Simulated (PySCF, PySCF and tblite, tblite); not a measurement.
# C₆H₁₀NO−: a scan of pyramidal angle

Aim: follow energy and NMR parameters of C₆H₁₀NO− (`C=C([O-])C1(N)CCC1`) along pyramidal angle.

Programs: PySCF 2.14.0 with density-fitted response routines of our own, and tblite 0.8.0. All values are computed, except where a source is named. Atoms count from 0 throughout.

### 1 The starting structure

18 atoms, charge -1, multiplicity 1; geometry from: force field or distance geometry start.

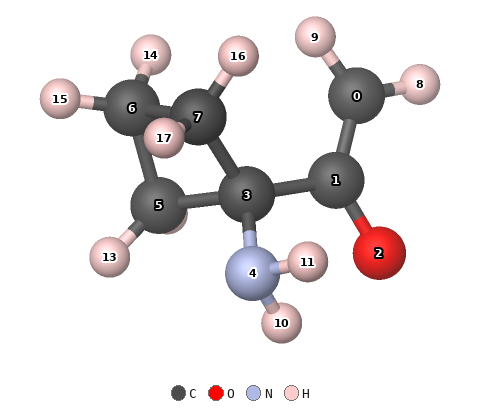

The starting geometry (carbon dark grey, oxygen red, nitrogen light blue, hydrogen pink), atoms numbered.

### 2 GFN2-xTB relaxation, start minimum

The job: settings as JSON, then the geometry in Å.

```
{"job": {"xc": "GFN2-xTB", "basis": "xTB", "kind": "relax"}, "charge": -1, "multiplicity": 1}
C     -1.666300     1.389100     0.417100
C     -1.541100     0.079000     0.180900
O     -2.406500    -0.831800     0.300900
C     -0.167100    -0.438800    -0.238300
N     -0.289400    -1.647700    -1.061600
C      0.856700    -0.740800     0.889500
C      1.613000     0.545200     0.470800
C      0.902900     0.470400    -0.887300
H     -2.637400     1.773200     0.726900
H     -0.876400     2.106400     0.326300
H     -0.967800    -2.223800    -0.543800
H     -0.901000    -1.396900    -1.848200
H      0.478600    -0.728000     1.929600
H      1.468400    -1.649000     0.759200
H      1.343600     1.431300     1.071500
H      2.699200     0.460400     0.452000
H      0.563800     1.426900    -1.297200
H      1.518000    -0.018700    -1.659800
```

Started as:

```bash
$ OMP_NUM_THREADS=1 python ens_run.py task.json out
```

The driver reads the study from task.json and runs its stages one after another.

Output:

```text
step      E/eV     max force
  0    -682.21611    2.166
  1    -682.33527    0.716
  2    -682.37692    0.372
  3    -682.39317    0.257
  4    -682.39754    0.193
  5    -682.40035    0.127
  6    -682.40229    0.120
  7    -682.40425    0.100
  8    -682.40602    0.132
  9    -682.40798    0.131
 10    -682.40966    0.121
 11    -682.41139    0.096
 12    -682.41372    0.124
 13    -682.41713    0.189
 14    -682.42124    0.285
 15    -682.42531    0.265
 16    -682.42867    0.140
 17    -682.43123    0.110
 18    -682.43314    0.096
 19    -682.43438    0.094
 20    -682.43548    0.085
 21    -682.43676    0.101
 22    -682.43836    0.125
 23    -682.44014    0.146
 24    -682.44208    0.138
 25    -682.44342    0.098
 26    -682.44521    0.100
 27    -682.44666    0.087
 28    -682.44793    0.133
 29    -682.44896    0.089
 30    -682.45004    0.139
 31    -682.45097    0.080
 32    -682.45173    0.066
 33    -682.45212    0.065
 34    -682.45299    0.081
 35    -682.45377    0.074
 36    -682.45458    0.053
 37    -682.45521    0.053
 38    -682.45582    0.056
 39    -682.45643    0.060
 40    -682.45710    0.063
 41    -682.45790    0.086
 42    -682.45890    0.087
 43    -682.46002    0.093
 44    -682.46116    0.085
 45    -682.46231    0.091
 46    -682.46373    0.108
 47    -682.46553    0.125
 48    -682.46730    0.194
 49    -682.46960    0.154
 50    -682.47209    0.137
 51    -682.47363    0.176
 52    -682.47543    0.107
 53    -682.47785    0.089
 54    -682.47999    0.075
 55    -682.48108    0.077
 56    -682.48200    0.090
 57    -682.48238    0.055
 58    -682.48281    0.056
 59    -682.48317    0.061
 60    -682.48377    0.054
 61    -682.48420    0.060
 62    -682.48456    0.047
 63    -682.48474    0.035
 64    -682.48487    0.025
 65    -682.48498    0.028
 66    -682.48508    0.030
 67    -682.48517    0.032
 68    -682.48526    0.026
 69    -682.48533    0.018
 70    -682.48538    0.014
 71    -682.48540    0.013
 72    -682.48542    0.010
 73    -682.48544    0.010
 74    -682.48546    0.012
 75    -682.48547    0.012
 76    -682.48549    0.011
 77    -682.48550    0.010
 78    -682.48552    0.013
 79    -682.48554    0.015
 80    -682.48556    0.014
 81    -682.48558    0.011
 82    -682.48560    0.009
 83    -682.48562    0.010
 84    -682.48563    0.012
 85    -682.48565    0.011
 86    -682.48566    0.008
 87    -682.48567    0.010
 88    -682.48569    0.011
 89    -682.48571    0.014
 90    -682.48575    0.014
 91    -682.48577    0.013
 92    -682.48579    0.011
 93    -682.48581    0.011
 94    -682.48583    0.012
 95    -682.48586    0.012
 96    -682.48589    0.012
 97    -682.48591    0.012
 98    -682.48594    0.011
 99    -682.48596    0.013
100    -682.48598    0.015
101    -682.48600    0.012
102    -682.48602    0.007
103    -682.48603    0.007
104    -682.48604    0.007
105    -682.48605    0.008
106    -682.48605    0.008
107    -682.48606    0.005
108    -682.48607    0.004
109    -682.48607    0.004
110    -682.48607    0.004
111    -682.48607    0.004
112    -682.48607    0.003
```

The energy fell by 0.270 eV, and the atoms moved 0.39 Å (root mean square).

### 3 Relaxed scan, pyramidal angle

The job: settings as JSON, then the geometry in Å.

```
{"job": {"xc": "GFN2-xTB", "basis": "xTB", "coordinate": [["t", [11, 3, 10, 4], 0.3333333333333333], ["t", [3, 10, 11, 4], 0.3333333333333333], ["t", [10, 11, 3, 4], 0.3333333333333333]], "kind": "drive"}, "charge": -1, "multiplicity": 1}
C     -1.681830     1.262435     0.651754
C     -1.581426     0.039309     0.086519
O     -2.529972    -0.751966    -0.231894
C     -0.145416    -0.502359    -0.229008
N     -0.278612    -1.801669    -0.876721
C      0.815455    -0.542118     0.990264
C      1.709707     0.507694     0.320619
C      0.815018     0.489445    -0.924192
H     -2.644828     1.684979     0.896705
H     -0.817812     1.860153     0.899286
H     -1.295686    -1.988029    -0.754013
H     -0.148958    -1.689065    -1.880308
H      0.360245    -0.228765     1.928105
H      1.286986    -1.515915     1.119201
H      1.721766     1.468442     0.836773
H      2.741473     0.192529     0.148371
H      0.361714     1.446175    -1.182991
H      1.303418     0.075044    -1.810127
```

Output:

```text
point  coordinate     E/eV
  0     41.200     -682.48603
  1     49.300     -682.37670
```

### 4 Relaxed scan, pyramidal angle

job is that of step 3.

Output:

```text
point  coordinate     E/eV
  0     30.200     -682.41186
  1     15.600     -682.25585
  2     -0.000     -682.18471
  3    -15.600     -682.25616
  4    -30.200     -682.41138
  5    -41.100     -682.48603
  6    -49.300     -682.37677
```

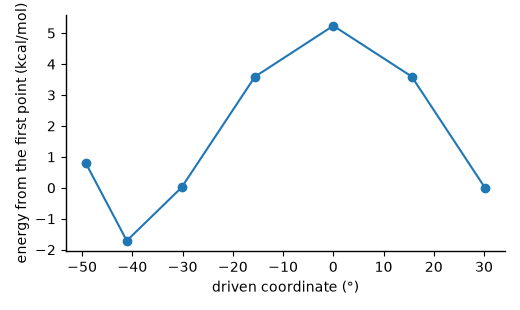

Energy along the scan.

### 5 Shieldings, coordinate held at -49.3: B3LYP/pcSseg-1 in benzene

The job: settings as JSON, then the geometry in Å.

```
{"job": {"kind": "nmr", "xc": "B3LYP", "basis": "pcSseg-1", "solvent": "benzene", "every": 1, "pop": false}, "charge": -1, "multiplicity": 1}
C     -1.690792     1.122004     0.827020
C     -1.564509     0.059189     0.004006
O     -2.496763    -0.594476    -0.577150
C     -0.126440    -0.458886    -0.316358
N     -0.238022    -1.707508    -1.098597
C      0.872859    -0.531975     0.860231
C      1.720345     0.572243     0.217941
C      0.789072     0.590759    -0.999988
H     -2.662215     1.527268     1.067929
H     -0.837681     1.625769     1.255352
H     -1.257511    -1.583339    -1.339962
H     -0.398370    -2.392100    -0.350604
H      0.446100    -0.284304     1.831745
H      1.385038    -1.494131     0.928229
H      1.722980     1.505696     0.781865
H      2.754001     0.292661     0.003346
H      0.305164     1.546906    -1.194647
H      1.243313     0.215591    -1.916658
```

Output:

```text
coarse grid: 14864 points
cycle   1  E = -364.3330429094  dE =  1.023e+00  |g| = 9.915e-01  |ddm| = 3.906e+00
cycle   2  E = -363.8645171191  dE =  4.685e-01  |g| = 1.798e+00  |ddm| = 3.888e+00
cycle   3  E = -364.5143171376  dE = -6.498e-01  |g| = 3.791e-01  |ddm| = 3.142e+00
cycle   4  E = -364.5454524133  dE = -3.114e-02  |g| = 7.416e-02  |ddm| = 4.233e-01
cycle   5  E = -364.5465030042  dE = -1.051e-03  |g| = 2.734e-02  |ddm| = 7.019e-02
cycle   6  E = -364.5466672659  dE = -1.643e-04  |g| = 8.976e-03  |ddm| = 3.375e-02
cycle   7  E = -364.5466860876  dE = -1.882e-05  |g| = 1.556e-03  |ddm| = 9.634e-03
cycle   8  E = -364.5466865686  dE = -4.810e-07  |g| = 6.250e-04  |ddm| = 2.301e-03
final grid: 143168 points
cycle   9  E = -364.6215459515  dE = -5.590e-05  |g| = 8.081e-03  |ddm| = 3.849e-02
cycle  10  E = -364.6215181377  dE =  2.781e-05  |g| = 1.414e-02  |ddm| = 2.060e-02
cycle  11  E = -364.6215596002  dE = -4.146e-05  |g| = 2.320e-03  |ddm| = 1.507e-02
cycle  12  E = -364.6215606654  dE = -1.065e-06  |g| = 2.706e-04  |ddm| = 2.525e-03
cycle  13  E = -364.6215606794  dE = -1.398e-08  |g| = 1.101e-04  |ddm| = 4.259e-04
cycle  14  E = -364.6215606820  dE = -2.618e-09  |g| = 3.960e-05  |ddm| = 1.404e-04
cycle  15  E = -364.6215606824  dE = -3.905e-10  |g| = 7.637e-06  |ddm| = 4.382e-05
converged SCF energy = -364.6215606824

GIAO shielding tensors (ppm)
atom      isotropic    diamagn.    paramagn.     s11        s22        s33       span
  0 C      134.139     258.231    -124.092     67.803    152.416    182.197    114.394
  1 C       -7.327     244.328    -251.654   -107.752    -15.339    101.111    208.863
  2 O       39.022     404.111    -365.088   -194.020    -26.832    337.919    531.939
  3 C      120.132     248.767    -128.635    107.109    120.433    132.854     25.745
  4 N      193.689     318.194    -124.505    154.236    203.984    222.846     68.610
  5 C      142.931     249.433    -106.502    120.567    136.455    171.771     51.203
  6 C      167.378     250.265     -82.887    157.841    168.567    175.725     17.884
  7 C      138.778     248.185    -109.407    104.775    138.716    172.843     68.068
  8 H       29.249      31.238      -1.989     26.519     27.229     34.000      7.481
  9 H       29.159      36.012      -6.853     25.943     28.071     33.465      7.522
 10 H       25.350      32.841      -7.492     16.575     22.952     36.522     19.947
 11 H       32.797      34.097      -1.300     27.176     30.210     41.004     13.827
 12 H       29.301      32.573      -3.272     26.803     28.518     32.582      5.780
 13 H       30.033      32.116      -2.083     27.244     28.594     34.261      7.018
 14 H       30.026      31.276      -1.250     26.904     28.276     34.899      7.996
 15 H       30.006      30.140      -0.134     26.503     27.543     35.972      9.469
 16 H       29.509      31.966      -2.456     27.032     28.285     33.211      6.180
 17 H       29.868      31.462      -1.594     27.348     28.253     34.003      6.655
```

It took 23 s on 1 thread of Arm Neoverse V2, shared host; peak memory 0.92 GiB.

In short: HOMO -2.45 eV, LUMO 3.02 eV.

### 6 Shieldings, coordinate held at -0: B3LYP/pcSseg-1 in benzene

The job: settings as JSON, then the geometry in Å.

```
{"job": {"kind": "nmr", "xc": "B3LYP", "basis": "pcSseg-1", "solvent": "benzene", "every": 1, "pop": false}, "charge": -1, "multiplicity": 1}
C     -1.674384     1.252191     0.747487
C     -1.613254     0.083407     0.069578
O     -2.591923    -0.629665    -0.324428
C     -0.185237    -0.468780    -0.272008
N     -0.408865    -1.677412    -0.962530
C      0.806182    -0.537933     0.932806
C      1.690150     0.525770     0.272256
C      0.779915     0.547114    -0.961244
H     -2.624999     1.685187     1.021051
H     -0.793594     1.800312     1.044145
H     -1.396144    -1.880592    -1.060754
H      0.323417    -2.260322    -1.311344
H      0.374501    -0.250421     1.890000
H      1.286540    -1.513790     1.035878
H      1.713789     1.472499     0.813314
H      2.720569     0.213078     0.080386
H      0.333221     1.513354    -1.190877
H      1.246536     0.147576    -1.865041
```

Output:

```text
coarse grid: 14864 points
cycle   1  E = -364.3123266444  dE =  1.085e+00  |g| = 1.019e+00  |ddm| = 3.950e+00
cycle   2  E = -363.7905250494  dE =  5.218e-01  |g| = 1.869e+00  |ddm| = 4.595e+00
cycle   3  E = -364.5034192509  dE = -7.129e-01  |g| = 3.992e-01  |ddm| = 3.849e+00
cycle   4  E = -364.5378987303  dE = -3.448e-02  |g| = 7.618e-02  |ddm| = 4.538e-01
cycle   5  E = -364.5390707566  dE = -1.172e-03  |g| = 2.467e-02  |ddm| = 7.227e-02
cycle   6  E = -364.5391948479  dE = -1.241e-04  |g| = 9.455e-03  |ddm| = 2.851e-02
cycle   7  E = -364.5392162543  dE = -2.141e-05  |g| = 1.624e-03  |ddm| = 1.002e-02
cycle   8  E = -364.5392167522  dE = -4.979e-07  |g| = 6.851e-04  |ddm| = 2.502e-03
final grid: 143168 points
cycle   9  E = -364.6150673190  dE = -5.164e-05  |g| = 8.319e-03  |ddm| = 3.892e-02
cycle  10  E = -364.6150419314  dE =  2.539e-05  |g| = 1.382e-02  |ddm| = 2.042e-02
cycle  11  E = -364.6150816183  dE = -3.969e-05  |g| = 2.571e-03  |ddm| = 1.521e-02
cycle  12  E = -364.6150829042  dE = -1.286e-06  |g| = 2.287e-04  |ddm| = 2.875e-03
cycle  13  E = -364.6150829136  dE = -9.357e-09  |g| = 1.040e-04  |ddm| = 3.670e-04
cycle  14  E = -364.6150829159  dE = -2.310e-09  |g| = 3.488e-05  |ddm| = 1.256e-04
cycle  15  E = -364.6150829162  dE = -3.027e-10  |g| = 7.147e-06  |ddm| = 4.151e-05
converged SCF energy = -364.6150829162

GIAO shielding tensors (ppm)
atom      isotropic    diamagn.    paramagn.     s11        s22        s33       span
  0 C      134.917     257.641    -122.724     69.043    151.485    184.222    115.179
  1 C       -6.524     242.704    -249.228   -108.411    -10.734     99.571    207.982
  2 O       38.163     402.920    -364.757   -197.013    -35.039    346.540    543.553
  3 C      124.987     245.451    -120.464    101.810    130.863    142.288     40.477
  4 N      214.422     317.419    -102.997    164.584    210.305    268.377    103.792
  5 C      133.075     248.659    -115.584    102.757    124.997    171.470     68.713
  6 C      168.664     250.447     -81.782    159.403    171.883    174.707     15.305
  7 C      133.291     248.657    -115.365    103.202    125.222    171.450     68.248
  8 H       29.404      31.156      -1.752     26.802     27.357     34.054      7.252
  9 H       29.394      35.806      -6.412     26.319     28.162     33.701      7.382
 10 H       27.151      35.132      -7.982     17.727     25.517     38.207     20.480
 11 H       31.322      33.826      -2.504     25.104     29.814     39.048     13.944
 12 H       29.032      32.017      -2.985     26.653     28.054     32.389      5.736
 13 H       30.204      32.229      -2.025     27.620     28.966     34.026      6.407
 14 H       30.312      31.246      -0.934     27.006     28.726     35.204      8.198
 15 H       30.329      30.421      -0.092     26.752     27.895     36.340      9.588
 16 H       29.050      31.990      -2.940     26.682     28.008     32.459      5.777
 17 H       30.196      32.217      -2.020     27.612     28.964     34.012      6.400
```

It took 23 s on 1 thread of Arm Neoverse V2, shared host; peak memory 0.92 GiB.

This run: HOMO -2.22 eV, LUMO 2.89 eV.

### 7 Shieldings, coordinate held at 49.3: B3LYP/pcSseg-1 in benzene

The job: settings as JSON, then the geometry in Å.

```
{"job": {"kind": "nmr", "xc": "B3LYP", "basis": "pcSseg-1", "solvent": "benzene", "every": 1, "pop": false}, "charge": -1, "multiplicity": 1}
C     -1.690328     1.254190     0.599317
C     -1.559071     0.013360     0.083756
O     -2.486996    -0.828273    -0.170793
C     -0.122069    -0.504500    -0.240167
N     -0.233613    -1.811321    -0.920958
C      0.822990    -0.551800     0.989106
C      1.723790     0.504489     0.337895
C      0.846417     0.490125    -0.919357
H     -2.661197     1.649302     0.857796
H     -0.843236     1.892863     0.797179
H     -1.245797    -1.968826    -0.667648
H     -0.420869    -1.514557    -1.885666
H      0.353959    -0.245367     1.923024
H      1.294179    -1.525435     1.119521
H      1.725070     1.461715     0.860681
H      2.758453     0.193007     0.178669
H      0.398751     1.447530    -1.185149
H      1.344762     0.071365    -1.796333
```

Output:

```text
coarse grid: 14864 points
cycle   1  E = -364.3328871982  dE =  1.023e+00  |g| = 9.918e-01  |ddm| = 3.906e+00
cycle   2  E = -363.8640259079  dE =  4.689e-01  |g| = 1.799e+00  |ddm| = 3.882e+00
cycle   3  E = -364.5141701286  dE = -6.501e-01  |g| = 3.796e-01  |ddm| = 3.138e+00
cycle   4  E = -364.5453819284  dE = -3.121e-02  |g| = 7.421e-02  |ddm| = 4.234e-01
cycle   5  E = -364.5464338020  dE = -1.052e-03  |g| = 2.738e-02  |ddm| = 7.019e-02
cycle   6  E = -364.5465986102  dE = -1.648e-04  |g| = 8.981e-03  |ddm| = 3.376e-02
cycle   7  E = -364.5466174533  dE = -1.884e-05  |g| = 1.558e-03  |ddm| = 9.636e-03
cycle   8  E = -364.5466179356  dE = -4.823e-07  |g| = 6.247e-04  |ddm| = 2.300e-03
final grid: 143168 points
cycle   9  E = -364.6214995543  dE = -5.453e-05  |g| = 8.056e-03  |ddm| = 3.663e-02
cycle  10  E = -364.6214732975  dE =  2.626e-05  |g| = 1.382e-02  |ddm| = 2.025e-02
cycle  11  E = -364.6215132695  dE = -3.997e-05  |g| = 2.410e-03  |ddm| = 1.469e-02
cycle  12  E = -364.6215144109  dE = -1.141e-06  |g| = 2.583e-04  |ddm| = 2.650e-03
cycle  13  E = -364.6215144232  dE = -1.226e-08  |g| = 1.108e-04  |ddm| = 4.198e-04
cycle  14  E = -364.6215144258  dE = -2.669e-09  |g| = 3.883e-05  |ddm| = 1.391e-04
cycle  15  E = -364.6215144262  dE = -3.747e-10  |g| = 7.393e-06  |ddm| = 4.264e-05
converged SCF energy = -364.6215144262

GIAO shielding tensors (ppm)
atom      isotropic    diamagn.    paramagn.     s11        s22        s33       span
  0 C      134.257     258.218    -123.962     68.045    152.546    182.179    114.134
  1 C       -7.425     244.316    -251.742   -107.703    -15.711    101.138    208.841
  2 O       38.621     404.099    -365.478   -194.907    -26.699    337.468    532.375
  3 C      120.161     248.743    -128.583    107.043    120.503    132.936     25.893
  4 N      193.841     318.170    -124.329    154.489    204.340    222.693     68.204
  5 C      138.733     248.188    -109.455    104.569    138.741    172.888     68.319
  6 C      167.346     250.255     -82.909    157.877    168.472    175.689     17.811
  7 C      142.981     249.433    -106.452    120.705    136.502    171.736     51.031
  8 H       29.260      31.248      -1.988     26.515     27.255     34.010      7.495
  9 H       29.164      36.016      -6.852     25.955     28.075     33.464      7.509
 10 H       25.330      32.820      -7.490     16.548     22.916     36.524     19.976
 11 H       32.798      34.086      -1.288     27.179     30.191     41.025     13.846
 12 H       29.499      31.980      -2.481     26.997     28.327     33.173      6.176
 13 H       29.882      31.472      -1.590     27.372     28.250     34.024      6.652
 14 H       30.020      31.266      -1.247     26.895     28.272     34.893      7.998
 15 H       29.999      30.131      -0.132     26.501     27.536     35.960      9.459
 16 H       29.308      32.552      -3.244     26.804     28.504     32.617      5.814
 17 H       30.028      32.102      -2.075     27.236     28.591     34.255      7.019
```

Run time: 22 s. Hardware: 1 thread of Arm Neoverse V2, shared host; peak memory 0.89 GiB.

This run: HOMO -2.44 eV, LUMO 3.03 eV.

### 8 Shieldings, coordinate held at -30.2: B3LYP/pcSseg-1 in benzene

The job: settings as JSON, then the geometry in Å.

```
{"job": {"kind": "nmr", "xc": "B3LYP", "basis": "pcSseg-1", "solvent": "benzene", "every": 1, "pop": false}, "charge": -1, "multiplicity": 1}
C     -1.678074     1.258224     0.724355
C     -1.603912     0.074589     0.075542
O     -2.565741    -0.704331    -0.226215
C     -0.177055    -0.440531    -0.323964
N     -0.370576    -1.608193    -1.134092
C      0.800672    -0.569786     0.877988
C      1.694088     0.519516     0.273340
C      0.786139     0.600528    -0.959590
H     -2.628729     1.657496     1.044818
H     -0.807424     1.855311     0.947528
H     -1.377341    -1.815143    -1.114992
H      0.224355    -2.400189    -0.936568
H      0.359257    -0.320654     1.842871
H      1.282581    -1.549490     0.950603
H      1.720501     1.437295     0.861953
H      2.722383     0.210176     0.068224
H      0.340546     1.575920    -1.145259
H      1.244995     0.233089    -1.878216
```

Output:

```text
coarse grid: 14864 points
cycle   1  E = -364.3227377755  dE =  1.054e+00  |g| = 1.011e+00  |ddm| = 3.929e+00
cycle   2  E = -363.8162603768  dE =  5.065e-01  |g| = 1.848e+00  |ddm| = 4.297e+00
cycle   3  E = -364.5108747145  dE = -6.946e-01  |g| = 3.936e-01  |ddm| = 3.558e+00
cycle   4  E = -364.5444070263  dE = -3.353e-02  |g| = 7.608e-02  |ddm| = 4.427e-01
cycle   5  E = -364.5455681336  dE = -1.161e-03  |g| = 2.491e-02  |ddm| = 7.163e-02
cycle   6  E = -364.5456962118  dE = -1.281e-04  |g| = 9.540e-03  |ddm| = 2.969e-02
cycle   7  E = -364.5457179578  dE = -2.175e-05  |g| = 1.572e-03  |ddm| = 1.006e-02
cycle   8  E = -364.5457184211  dE = -4.633e-07  |g| = 6.820e-04  |ddm| = 2.416e-03
final grid: 143168 points
cycle   9  E = -364.6214072934  dE = -5.480e-05  |g| = 8.183e-03  |ddm| = 3.999e-02
cycle  10  E = -364.6213824435  dE =  2.485e-05  |g| = 1.361e-02  |ddm| = 2.007e-02
cycle  11  E = -364.6214213556  dE = -3.891e-05  |g| = 2.542e-03  |ddm| = 1.471e-02
cycle  12  E = -364.6214226105  dE = -1.255e-06  |g| = 2.450e-04  |ddm| = 2.818e-03
cycle  13  E = -364.6214226215  dE = -1.097e-08  |g| = 1.046e-04  |ddm| = 3.880e-04
cycle  14  E = -364.6214226238  dE = -2.342e-09  |g| = 3.635e-05  |ddm| = 1.289e-04
cycle  15  E = -364.6214226242  dE = -3.270e-10  |g| = 7.079e-06  |ddm| = 4.124e-05
converged SCF energy = -364.6214226242

GIAO shielding tensors (ppm)
atom      isotropic    diamagn.    paramagn.     s11        s22        s33       span
  0 C      135.092     257.588    -122.496     69.314    152.160    183.801    114.488
  1 C       -6.708     243.242    -249.950   -107.912    -12.167     99.953    207.865
  2 O       35.196     403.096    -367.900   -204.084    -34.280    343.953    548.037
  3 C      124.113     246.085    -121.972    104.188    132.172    135.978     31.789
  4 N      200.894     316.638    -115.744    153.944    194.542    254.197    100.252
  5 C      134.416     248.959    -114.543    102.878    129.151    171.219     68.341
  6 C      167.943     250.436     -82.492    158.960    169.994    174.877     15.917
  7 C      135.195     248.602    -113.407    102.489    131.295    171.802     69.313
  8 H       29.367      31.170      -1.803     26.673     27.341     34.087      7.414
  9 H       29.327      35.809      -6.482     26.173     28.178     33.630      7.458
 10 H       26.445      34.533      -8.088     17.773     24.905     36.658     18.885
 11 H       31.685      33.723      -2.038     25.477     30.493     39.086     13.609
 12 H       29.051      32.056      -3.005     26.624     28.030     32.499      5.875
 13 H       30.263      32.579      -2.317     27.611     29.008     34.169      6.558
 14 H       30.210      31.255      -1.046     26.965     28.599     35.064      8.100
 15 H       30.206      30.367      -0.162     26.689     27.798     36.130      9.441
 16 H       29.053      32.056      -3.002     26.544     28.349     32.267      5.723
 17 H       29.985      31.763      -1.778     27.520     28.540     33.895      6.374
```

It took 22 s on 1 thread of Arm Neoverse V2, shared host; peak memory 0.95 GiB.

In short: HOMO -2.29 eV, LUMO 2.91 eV.

(Part 1 of 4 ends here.)
